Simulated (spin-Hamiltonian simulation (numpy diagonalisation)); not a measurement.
# Nb⁴⁺: resonance fields against angle

Each point is a computed resonance of Nb⁴⁺ at 94 GHz for one direction of the field in the zy plane; larger points absorb more strongly. Spin S = 1/2; g = 1.9108, 1.9405 and 1.9343 along x, y and z; A⊥(⁹³Nb) = −344 MHz and A∥(⁹³Nb) = −674 MHz.

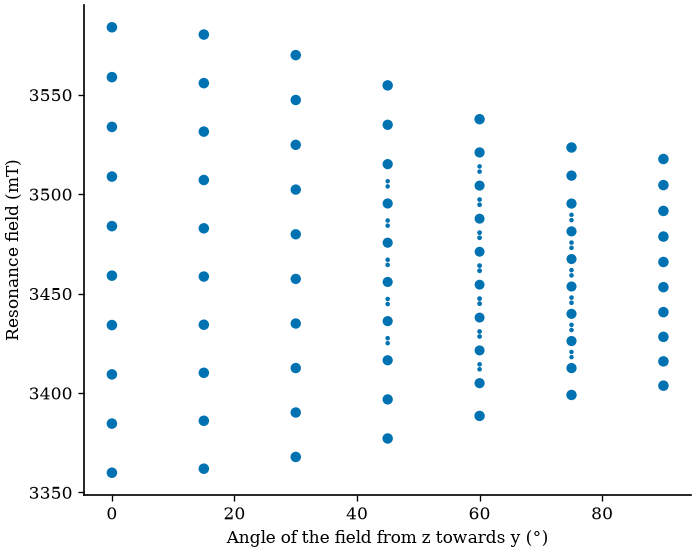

The ⁹³Nb nucleus, with spin 9/2, splits the resonance into ten; weaker points in between are transitions in which the nuclear spin turns as well. With the field along z the lines run from 3359.9 to 3584.0 mT, so |A| = g μ_B ΔB/h = 674 MHz for a mean step of 24.90 mT. With the field along y the lines run from 3403.7 to 3517.7 mT, so |A| = g μ_B ΔB/h = 344 MHz for a mean step of 12.67 mT.
